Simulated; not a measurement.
**CH₅GeNO (SMILES C[O][Ge][NH2]): density, localisation and related maps**

```xyz
9

C    -1.8421    1.7891   -0.5197
Ge    0.1844    0.0686   -1.4319
N     1.4160   -0.4951   -0.2315
O    -0.7024    1.0483   -0.2065
H    -2.7031    1.4520    0.0852
H    -1.6826    2.8598   -0.2983
H    -2.1372    1.7127   -1.5856
H     1.3932   -0.2108    0.7438
H     2.1855   -1.1145   -0.4561
```

Geometry: PBE0-D4/def2-SVP.

These are results of an electronic-structure code, isolated molecule in a Gaussian basis; Kohn-Sham density functional theory, functional PBE0, not measurements.

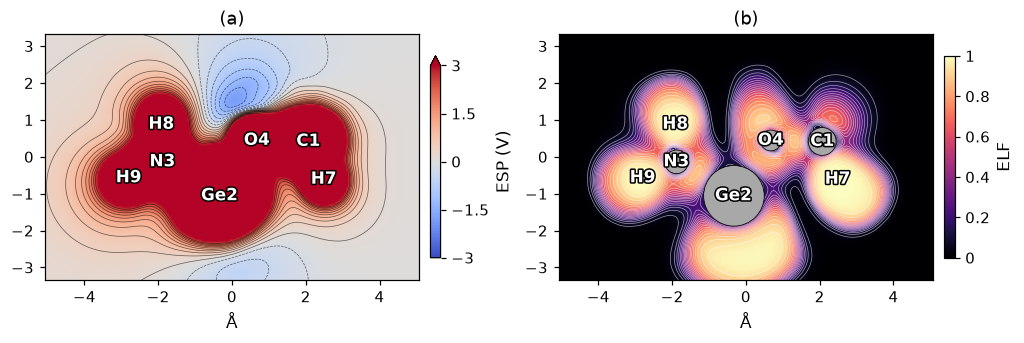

Figure 1. (a) electrostatic potential; (b) ELF on the plane of atoms Ge2, N3 and H8. Grey discs cover the atomic cores in the ELF map.

**Describe what can be read from this map.**

- The section cuts through C, Ge, N, O and H sites.
- C–O (1.39 Å): the ELF peaks at about 0.90 between the atoms (a polar covalent bond).
- Ge–O (1.80 Å): the ELF peaks at about 0.85 in the valence shell of O, 0.6 Å from its nucleus, and is about 0.30 at the midpoint.
- Ge–N (1.81 Å): the ELF peaks at about 0.90 in the valence shell of N, 0.6 Å from its nucleus, and is about 0.40 at the midpoint.
- N–H (1.01 Å): the ELF climbs to about 1 towards the hydrogen, as it does in any bond to H; a covalent bond by its length.
- C–H (1.11 Å): the ELF climbs to about 1 towards the hydrogen (an ordinary covalent bond to hydrogen).
- The ELF also peaks beside O4, away from the bonds: lone-pair regions.
- In this plane, outside the dense part of the molecule, the potential is most negative (−1.8 V) near O4.

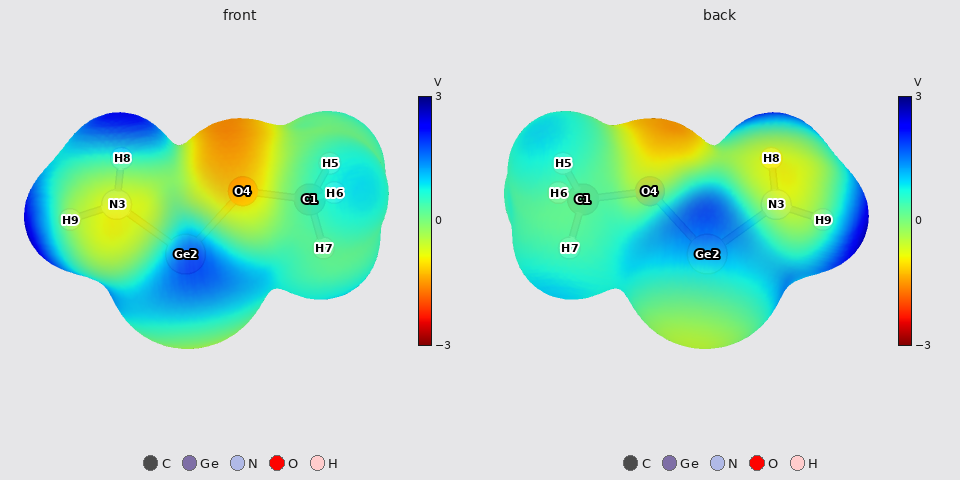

Figure 2. The electrostatic potential painted on the density surface at 0.004 e/bohr³, seen from the front and from behind; red is negative and blue positive.

**Which sites attract a positive test charge, and which a negative one?**

A positive charge is drawn to the negative regions and a negative charge to the positive ones. The most negative region (about −1.6 V) lies over O4, the most positive (about +2.5 V) over H9. O4 is a likely acceptor of a hydrogen bond.

**What dipole moment does the calculation give?**

Its dipole moment is 0.62 D.

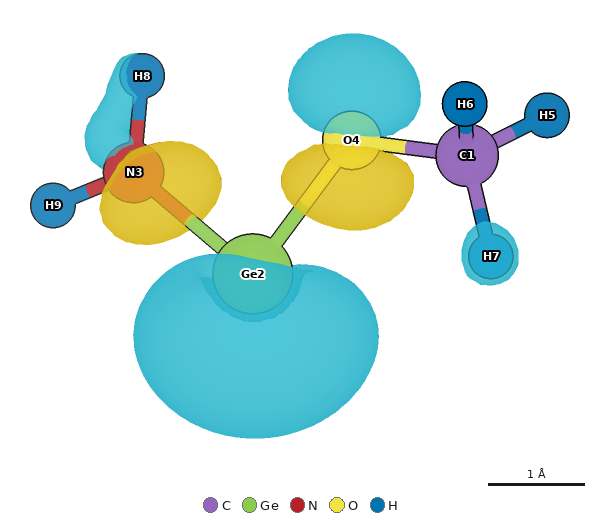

Figure 3. One frontier orbital at ±0.15 Å⁻³ᐟ² (yellow and cyan are the two phases), seen at an oblique angle.

**Which orbital is it: HOMO or LUMO?**

The HOMO, at −7.04 eV. Its weight (Hirshfeld) is mainly on Ge2 (about 60 %), O4 (about 25 %) and N3 (about 10 %).

Timing: the run behind this (9 atoms in its input) took 6.3 s of wall time on 2 threads of Arm Neoverse V2. Launch command: `dft run input.yaml --threads 2 --pin off --max-ram 5220MiB --events-out events.jsonl --progress --plain --runs-dir runs`. The host was shared, and the program was a development build.
